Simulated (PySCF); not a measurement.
# C₂H₇AlClFO: core binding energies at several levels of theory, part 3 of 4

PySCF 2.14.0. Atoms count from 0. The steps go on from the part before.

**7. Core holes by ΔSCF: HF, X2C**

The job: settings as JSON, then the geometry in Å.

```
{"job": {"kind": "xps", "xc": "HF"}, "charge": 0, "multiplicity": 1}
C     -0.047004     1.503658    -0.117684
O     -0.104226     0.074756    -0.021585
C     -1.387679    -0.475649    -0.017055
F     -2.025006    -0.153747     1.125834
Al     1.452456    -1.202886     0.096937
Cl     3.047712     0.233843     0.089356
H     -0.464556     1.818174    -1.086104
H     -0.612015     1.945147     0.713337
H      1.012430     1.775342    -0.053260
H     -1.264421    -1.567414    -0.088038
H     -1.960595    -0.078766    -0.872264
H      1.224012    -1.988458    -1.269267
H      1.136043    -1.900828     1.488274
```

Level: delta-SCF UKS HF, pcX-2 on the ionised atom, pcseg-1 elsewhere, spin-free X2C.

Standard output:

```text
ground state, core basis on atom 0 (C), 158 functions
  cycle   1  E = -957.18935789  |g| = 6.88e-01
  cycle   2  E = -957.29734469  |g| = 3.33e-01
  cycle   3  E = -957.31856365  |g| = 6.28e-02
  cycle   4  E = -957.31971553  |g| = 2.06e-02
  cycle   5  E = -957.31982593  |g| = 3.04e-03
  cycle   6  E = -957.31983102  |g| = 1.08e-03
  cycle   7  E = -957.31983143  |g| = 4.25e-04
  E(ground) = -957.31983143 Eh
hole in C 1s of atom 0
  cycle   1  E = -945.98664348  |g| = 1.48e+00
  cycle   2  E = -946.34350526  |g| = 7.41e-01
  cycle   3  E = -946.51813997  |g| = 1.21e-01
  cycle   4  E = -946.52373149  |g| = 3.68e-02
  cycle   5  E = -946.52449337  |g| = 1.78e-02
  cycle   6  E = -946.52499927  |g| = 1.11e-02
  cycle   7  E = -946.52532693  |g| = 4.83e-03
  cycle   8  E = -946.52538724  |g| = 2.06e-03
  cycle   9  E = -946.52539554  |g| = 1.13e-03
  cycle  10  E = -946.52539808  |g| = 5.89e-04
  cycle  11  E = -946.52539890  |g| = 1.70e-04
  E(ion) = -946.52539890 Eh   <S^2> = 0.7927   hole on atom = 1.000   binding energy = 293.731 eV
ground state, core basis on atom 1 (O), 158 functions
  cycle   1  E = -957.35174921  |g| = 3.83e-02
  cycle   2  E = -957.35189363  |g| = 9.22e-03
  cycle   3  E = -957.35190627  |g| = 5.26e-03
  cycle   4  E = -957.35191083  |g| = 5.99e-04
  cycle   5  E = -957.35191101  |g| = 2.06e-04
  E(ground) = -957.35191101 Eh
hole in O 1s of atom 1
  cycle   1  E = -936.67167396  |g| = 2.21e+00
  cycle   2  E = -937.17242587  |g| = 1.20e+00
  cycle   3  E = -937.48540439  |g| = 1.20e-01
  cycle   4  E = -937.48951750  |g| = 2.81e-02
  cycle   5  E = -937.48990903  |g| = 1.47e-02
  cycle   6  E = -937.49010292  |g| = 5.92e-03
  cycle   7  E = -937.49014632  |g| = 1.82e-03
  cycle   8  E = -937.49015034  |g| = 5.24e-04
  cycle   9  E = -937.49015069  |g| = 1.56e-04
  E(ion) = -937.49015069 Eh   <S^2> = 0.7696   hole on atom = 1.000   binding energy = 540.466 eV
ground state, core basis on atom 2 (C), 158 functions
  cycle   1  E = -957.32501855  |g| = 5.15e-02
  cycle   2  E = -957.32529525  |g| = 2.89e-02
  cycle   3  E = -957.32543553  |g| = 3.74e-03
  cycle   4  E = -957.32543889  |g| = 7.78e-04
  cycle   5  E = -957.32543909  |g| = 3.62e-04
  E(ground) = -957.32543909 Eh
hole in C 1s of atom 2
  cycle   1  E = -945.89917849  |g| = 1.48e+00
  cycle   2  E = -946.22911462  |g| = 8.00e-01
  cycle   3  E = -946.42028670  |g| = 1.59e-01
  cycle   4  E = -946.42924401  |g| = 4.45e-02
  cycle   5  E = -946.43033124  |g| = 1.98e-02
  cycle   6  E = -946.43100497  |g| = 1.25e-02
  cycle   7  E = -946.43145888  |g| = 5.63e-03
  cycle   8  E = -946.43154835  |g| = 2.29e-03
  cycle   9  E = -946.43155836  |g| = 1.13e-03
  cycle  10  E = -946.43156036  |g| = 5.98e-04
  cycle  11  E = -946.43156103  |g| = 2.58e-04
  E(ion) = -946.43156103 Eh   <S^2> = 0.8010   hole on atom = 1.000   binding energy = 296.438 eV
ground state, core basis on atom 3 (F), 158 functions
  cycle   1  E = -957.37511226  |g| = 3.84e-02
  cycle   2  E = -957.37519092  |g| = 8.14e-03
  cycle   3  E = -957.37519848  |g| = 4.47e-03
  cycle   4  E = -957.37520129  |g| = 5.49e-04
  cycle   5  E = -957.37520144  |g| = 1.89e-04
  E(ground) = -957.37520144 Eh
hole in F 1s of atom 3
  cycle   1  E = -931.01612165  |g| = 2.56e+00
  cycle   2  E = -931.68059029  |g| = 1.16e+00
  cycle   3  E = -931.89847189  |g| = 8.87e-02
  cycle   4  E = -931.90045286  |g| = 2.60e-02
  cycle   5  E = -931.90073749  |g| = 1.26e-02
  cycle   6  E = -931.90083756  |g| = 3.73e-03
  cycle   7  E = -931.90084896  |g| = 1.13e-03
  cycle   8  E = -931.90085021  |g| = 4.43e-04
  E(ion) = -931.90085021 Eh   <S^2> = 0.7614   hole on atom = 1.000   binding energy = 693.192 eV
ground state, core basis on atom 4 (Al), 169 functions
  cycle   1  E = -957.36665368  |g| = 8.07e-02
  cycle   2  E = -957.36709480  |g| = 3.22e-02
  cycle   3  E = -957.36724135  |g| = 8.86e-03
  cycle   4  E = -957.36725422  |g| = 8.03e-04
  cycle   5  E = -957.36725445  |g| = 3.70e-04
  E(ground) = -957.36725445 Eh
hole in Al 1s of atom 4
  cycle   1  E = -898.76836227  |g| = 3.96e+00
  cycle   2  E = -899.66732664  |g| = 9.62e-01
  cycle   3  E = -899.75405836  |g| = 7.87e-02
  cycle   4  E = -899.75614227  |g| = 2.22e-02
  cycle   5  E = -899.75642335  |g| = 5.44e-03
  cycle   6  E = -899.75645174  |g| = 2.65e-03
  cycle   7  E = -899.75645901  |g| = 1.29e-03
  cycle   8  E = -899.75646321  |g| = 5.33e-04
  cycle   9  E = -899.75646408  |g| = 1.83e-04
  E(ion) = -899.75646408 Eh   <S^2> = 0.7541   hole on atom = 1.000   binding energy = 1567.669 eV
hole in Al 2p of atom 4
  cycle   1  E = -954.16526843  |g| = 1.07e+00
  cycle   2  E = -954.40928348  |g| = 3.50e-01
  cycle   3  E = -954.43161174  |g| = 3.76e-02
  cycle   4  E = -954.43229247  |g| = 1.50e-02
  cycle   5  E = -954.43246304  |g| = 6.03e-03
  cycle   6  E = -954.43251456  |g| = 3.51e-03
  cycle   7  E = -954.43253760  |g| = 1.64e-03
  cycle   8  E = -954.43254522  |g| = 4.69e-04
  E(ion) = -954.43254522 Eh   <S^2> = 0.7593   hole on atom = 1.003   binding energy = 79.858 eV
  2p3/2 = 79.760 eV   2p1/2 = 80.165 eV
ground state, core basis on atom 5 (Cl), 169 functions
  cycle   1  E = -957.50351573  |g| = 1.15e-01
  cycle   2  E = -957.50368909  |g| = 8.96e-03
  cycle   3  E = -957.50369573  |g| = 2.04e-03
  cycle   4  E = -957.50369646  |g| = 5.32e-04
  cycle   5  E = -957.50369659  |g| = 2.26e-04
  E(ground) = -957.50369659 Eh
hole in Cl 1s of atom 5
  cycle   1  E = -852.33959399  |g| = 5.42e+00
  cycle   2  E = -853.44782252  |g| = 1.14e+00
  cycle   3  E = -853.55541679  |g| = 9.58e-02
  cycle   4  E = -853.55679858  |g| = 9.94e-03
  cycle   5  E = -853.55683468  |g| = 2.44e-03
  cycle   6  E = -853.55683948  |g| = 8.69e-04
  cycle   7  E = -853.55684030  |g| = 2.85e-04
  E(ion) = -853.55684030 Eh   <S^2> = 0.7526   hole on atom = 1.000   binding energy = 2828.538 eV
hole in Cl 2p of atom 5
  cycle   1  E = -949.52007983  |g| = 1.63e+00
  cycle   2  E = -949.92731757  |g| = 5.48e-01
  cycle   3  E = -949.96886080  |g| = 2.65e-02
  cycle   4  E = -949.96920437  |g| = 7.57e-03
  cycle   5  E = -949.96925645  |g| = 2.96e-03
  cycle   6  E = -949.96926717  |g| = 1.06e-03
  cycle   7  E = -949.96926848  |g| = 3.93e-04
  E(ion) = -949.96926848 Eh   <S^2> = 0.7567   hole on atom = 1.001   binding energy = 205.022 eV
  2p3/2 = 204.476 eV   2p1/2 = 206.082 eV
```

Wall time 49 s (1 thread of Arm Neoverse V1, shared host); peak memory 0.76 GiB.

The holes in one table. −ε is the ground-state orbital energy:

```
       hole  stands for                     environment  ΔSCF (eV; 2p as the shell's mean)  −ε (eV)   ⟨S²⟩
  C1s on C0          C0       methyl carbon bonded to O                             293.73    308.4  0.793
  O1s on O1          O1  donor oxygen of a Lewis adduct                             540.47    562.7  0.770
  C1s on C2          C2       sp3 CH2 bonded to F and O                             296.44    310.9  0.801
  F1s on F3          F3       fluorine on an sp3 carbon                             693.19    717.3  0.761
Al1s on Al4         Al4  aluminium bonded to Cl, O, 2 H                            1567.67   1594.6  0.754
Al2p on Al4         Al4  aluminium bonded to Cl, O, 2 H                              79.90     87.2  0.759
Cl1s on Cl5         Cl5           chlorine bonded to Al                            2828.54   2861.7  0.753
Cl2p on Cl5         Cl5           chlorine bonded to Al                             205.01    217.2  0.757
```

With the spin-orbit splitting: Al4 2p3/2 79.76, 2p1/2 80.16 eV; Cl5 2p3/2 204.48, 2p1/2 206.08 eV. The table gives each 2p level as the mean over the whole 2p shell (two parts 2p3/2, one part 2p1/2), which differs a little from the single hole in the log.

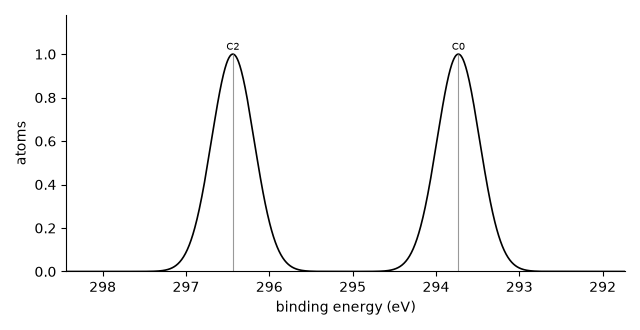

The C1s photoelectron lines, weighted by the number of atoms. Lines are broadened to a width of 0.60 eV (Gaussian).

**8. X-ray photoelectron lines: SCAN, X2C**

The job, as its differences from that of step 7:

```diff
@@ -1,2 +1,2 @@
-{"job": {"kind": "xps", "xc": "HF"}, "charge": 0, "multiplicity": 1}
+{"job": {"kind": "xps", "basis": "pcX-1"}, "charge": 0, "multiplicity": 1}
 C     -0.047004     1.503658    -0.117684
```

Level: delta-SCF UKS SCAN, pcX-1 on the ionised atom, pcseg-1 elsewhere, spin-free X2C.

Standard output:

```text
ground state, core basis on atom 0 (C), 137 functions
  cycle   1  E = -959.80042855  |g| = 5.72e-01
  cycle   2  E = -959.73836249  |g| = 8.40e-01
  cycle   3  E = -959.86610721  |g| = 9.39e-02
  cycle   4  E = -959.86775006  |g| = 2.68e-02
  cycle   5  E = -959.86794670  |g| = 6.74e-03
  cycle   6  E = -959.86795955  |g| = 1.54e-03
  cycle   7  E = -959.86795855  |g| = 8.86e-04
  cycle   8  E = -959.86795930  |g| = 2.40e-04
  E(ground) = -959.90854994 Eh
hole in C 1s of atom 0
  cycle   1  E = -948.53503545  |g| = 1.49e+00
  cycle   2  E = -945.96614932  |g| = 2.44e+00
  cycle   3  E = -948.79151166  |g| = 8.09e-01
  cycle   4  E = -948.99822938  |g| = 4.58e-01
  cycle   5  E = -949.07445871  |g| = 1.25e-01
  cycle   6  E = -949.07920389  |g| = 5.10e-02
  cycle   7  E = -949.08013412  |g| = 1.35e-02
  cycle   8  E = -949.08020607  |g| = 4.45e-03
  cycle   9  E = -949.08022329  |g| = 2.21e-03
  cycle  10  E = -949.08023002  |g| = 1.22e-03
  cycle  11  E = -949.08023101  |g| = 3.37e-04
  E(ion) = -949.11993387 Eh   <S^2> = 0.7733   hole on atom = 1.000   binding energy = 293.573 eV
ground state, core basis on atom 1 (O), 137 functions
  cycle   1  E = -959.87163845  |g| = 3.98e-02
  cycle   2  E = -959.87146144  |g| = 4.33e-02
  cycle   3  E = -959.87194440  |g| = 4.01e-03
  cycle   4  E = -959.87194806  |g| = 1.57e-03
  cycle   5  E = -959.87194847  |g| = 2.75e-04
  E(ground) = -959.91018235 Eh
hole in O 1s of atom 1
  cycle   1  E = -939.16603965  |g| = 2.23e+00
  cycle   2  E = -936.43512377  |g| = 2.85e+00
  cycle   3  E = -939.51179787  |g| = 9.29e-01
  cycle   4  E = -939.93928989  |g| = 3.43e-01
  cycle   5  E = -939.96784610  |g| = 1.95e-01
  cycle   6  E = -939.97870728  |g| = 6.25e-02
  cycle   7  E = -939.98019915  |g| = 5.92e-03
  cycle   8  E = -939.98021497  |g| = 2.56e-03
  cycle   9  E = -939.98021944  |g| = 7.85e-04
  cycle  10  E = -939.98022007  |g| = 2.78e-04
  E(ion) = -940.01991758 Eh   <S^2> = 0.7620   hole on atom = 1.000   binding energy = 541.242 eV
ground state, core basis on atom 2 (C), 137 functions
  cycle   1  E = -959.86673029  |g| = 3.24e-02
  cycle   2  E = -959.86654864  |g| = 4.21e-02
  cycle   3  E = -959.86690787  |g| = 7.89e-03
  cycle   4  E = -959.86691233  |g| = 4.73e-03
  cycle   5  E = -959.86691847  |g| = 5.50e-04
  cycle   6  E = -959.86691823  |g| = 1.72e-04
  E(ground) = -959.90738738 Eh
hole in C 1s of atom 2
  cycle   1  E = -948.44756658  |g| = 1.49e+00
  cycle   2  E = -940.69433986  |g| = 3.47e+00
  cycle   3  E = -948.57587028  |g| = 8.94e-01
  cycle   4  E = -948.88830757  |g| = 5.14e-01
  cycle   5  E = -948.97139374  |g| = 1.87e-01
  cycle   6  E = -948.98388151  |g| = 4.92e-02
  cycle   7  E = -948.98528423  |g| = 1.29e-02
  cycle   8  E = -948.98539118  |g| = 5.56e-03
  cycle   9  E = -948.98540576  |g| = 3.52e-03
  cycle  10  E = -948.98541134  |g| = 1.76e-03
  cycle  11  E = -948.98541295  |g| = 5.16e-04
  cycle  12  E = -948.98541293  |g| = 2.39e-04
  E(ion) = -949.02629031 Eh   <S^2> = 0.7728   hole on atom = 1.000   binding energy = 296.090 eV
ground state, core basis on atom 3 (F), 137 functions
  cycle   1  E = -959.86473765  |g| = 4.90e-02
  cycle   2  E = -959.86454212  |g| = 4.93e-02
  cycle   3  E = -959.86509872  |g| = 1.02e-02
  cycle   4  E = -959.86511194  |g| = 5.61e-03
  cycle   5  E = -959.86511826  |g| = 4.31e-04
  E(ground) = -959.90804953 Eh
hole in F 1s of atom 3
  cycle   1  E = -933.48494561  |g| = 2.57e+00
  cycle   2  E = -931.81060232  |g| = 2.51e+00
  cycle   3  E = -933.81723468  |g| = 9.65e-01
  cycle   4  E = -934.33021635  |g| = 2.56e-01
  cycle   5  E = -934.34728684  |g| = 9.20e-02
  cycle   6  E = -934.35025047  |g| = 3.46e-02
  cycle   7  E = -934.35068119  |g| = 1.09e-02
  cycle   8  E = -934.35072006  |g| = 3.54e-03
  cycle   9  E = -934.35072826  |g| = 6.43e-04
  cycle  10  E = -934.35072790  |g| = 2.31e-04
  E(ion) = -934.39978822 Eh   <S^2> = 0.7565   hole on atom = 1.000   binding energy = 694.115 eV
ground state, core basis on atom 4 (Al), 149 functions
  cycle   1  E = -959.94365280  |g| = 1.57e-01
  cycle   2  E = -959.94351728  |g| = 6.19e-02
  cycle   3  E = -959.94343183  |g| = 5.82e-02
  cycle   4  E = -959.94393682  |g| = 1.17e-02
  cycle   5  E = -959.94395432  |g| = 2.91e-03
  cycle   6  E = -959.94395597  |g| = 2.69e-04
  E(ground) = -959.94827366 Eh
hole in Al 1s of atom 4
  cycle   1  E = -901.34958960  |g| = 3.97e+00
  cycle   2  E = -901.54230930  |g| = 1.98e+00
  cycle   3  E = -902.06390098  |g| = 6.56e-01
  cycle   4  E = -902.29099430  |g| = 3.17e-01
  cycle   5  E = -902.34549313  |g| = 1.17e-01
  cycle   6  E = -902.35003191  |g| = 4.44e-02
  cycle   7  E = -902.35074449  |g| = 1.06e-02
  cycle   8  E = -902.35082155  |g| = 2.53e-03
  cycle   9  E = -902.35082475  |g| = 7.84e-04
  cycle  10  E = -902.35082517  |g| = 3.48e-04
  E(ion) = -902.35742813 Eh   <S^2> = 0.7520   hole on atom = 1.000   binding energy = 1567.127 eV
hole in Al 2p of atom 4
  cycle   1  E = -956.68724265  |g| = 1.07e+00
  cycle   2  E = -956.62750191  |g| = 9.42e-01
  cycle   3  E = -956.91009904  |g| = 2.82e-01
  cycle   4  E = -956.96092758  |g| = 8.18e-02
  cycle   5  E = -956.96306845  |g| = 5.54e-02
  cycle   6  E = -956.96418933  |g| = 1.16e-02
  cycle   7  E = -956.96424660  |g| = 3.53e-03
  cycle   8  E = -956.96425360  |g| = 7.50e-04
  cycle   9  E = -956.96425363  |g| = 2.58e-04
  E(ion) = -956.97356010 Eh   <S^2> = 0.7513   hole on atom = 1.003   binding energy = 80.946 eV
  2p3/2 = 80.578 eV   2p1/2 = 81.082 eV
ground state, core basis on atom 5 (Cl), 149 functions
  cycle   1  E = -960.04965550  |g| = 3.13e-01
  cycle   2  E = -960.04977150  |g| = 3.27e-02
  cycle   3  E = -960.04964803  |g| = 3.82e-02
  cycle   4  E = -960.04999601  |g| = 8.48e-03
  cycle   5  E = -960.05000110  |g| = 4.53e-03
  cycle   6  E = -960.05000551  |g| = 4.49e-04
  E(ground) = -960.07378488 Eh
hole in Cl 1s of atom 5
  cycle   1  E = -854.88480596  |g| = 5.47e+00
  cycle   2  E = -855.61443425  |g| = 2.02e+00
  cycle   3  E = -856.04150623  |g| = 4.97e-01
  cycle   4  E = -856.12159034  |g| = 1.13e-01
  cycle   5  E = -856.12639824  |g| = 4.29e-02
  cycle   6  E = -856.12657068  |g| = 3.48e-02
  cycle   7  E = -856.12696869  |g| = 7.49e-03
  cycle   8  E = -856.12699248  |g| = 1.71e-03
  cycle   9  E = -856.12699445  |g| = 4.56e-04
  E(ion) = -856.16059113 Eh   <S^2> = 0.7520   hole on atom = 1.000   binding energy = 2827.622 eV
hole in Cl 2p of atom 5
  cycle   1  E = -952.02093025  |g| = 1.70e+00
  cycle   2  E = -952.20398341  |g| = 1.10e+00
  cycle   3  E = -952.47663807  |g| = 9.38e-02
  cycle   4  E = -952.47991954  |g| = 4.98e-02
  cycle   5  E = -952.48077254  |g| = 2.89e-02
  cycle   6  E = -952.48105444  |g| = 5.87e-03
  cycle   7  E = -952.48106940  |g| = 2.13e-03
  cycle   8  E = -952.48107183  |g| = 3.74e-04
  E(ion) = -952.51479535 Eh   <S^2> = 0.7514   hole on atom = 1.001   binding energy = 205.691 eV
  2p3/2 = 205.110 eV   2p1/2 = 206.752 eV
```

It took 51 s on 1 thread of Arm Neoverse V1, shared host; peak memory 0.55 GiB.

Binding energies by hole, beside the orbital energy of the ground state; the difference holds orbital relaxation and, for a density functional, its self-interaction error:

```
       hole  stands for                     environment  ΔSCF (eV; 2p as the shell's mean)  −ε (eV)   ⟨S²⟩
  C1s on C0          C0       methyl carbon bonded to O                             293.57    276.0  0.773
  O1s on O1          O1  donor oxygen of a Lewis adduct                             541.24    519.4  0.762
  C1s on C2          C2       sp3 CH2 bonded to F and O                             296.09    278.4  0.773
  F1s on F3          F3       fluorine on an sp3 carbon                             694.12    667.3  0.757
Al1s on Al4         Al4  aluminium bonded to Cl, O, 2 H                            1567.13   1518.4  0.752
Al2p on Al4         Al4  aluminium bonded to Cl, O, 2 H                              80.75     70.9  0.751
Cl1s on Cl5         Cl5           chlorine bonded to Al                            2827.62   2762.7  0.752
Cl2p on Cl5         Cl5           chlorine bonded to Al                             205.66    192.5  0.751
```

With the spin-orbit splitting: Al4 2p3/2 80.58, 2p1/2 81.08 eV; Cl5 2p3/2 205.11, 2p1/2 206.75 eV. The table gives each 2p level as the mean over the whole 2p shell (two parts 2p3/2, one part 2p1/2), which differs a little from the single hole in the log.

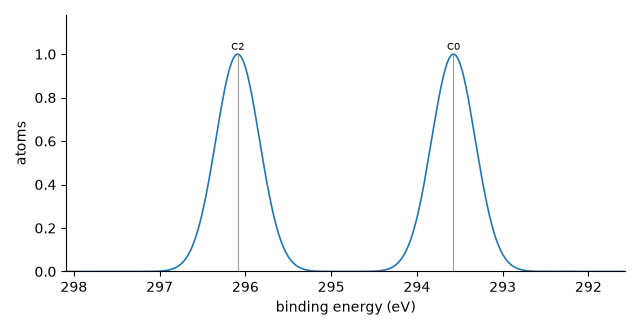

The C1s photoelectron lines, weighted by the number of atoms. Lines are broadened to a width of 0.60 eV (Gaussian).

(Continued in part 4 of 4.)
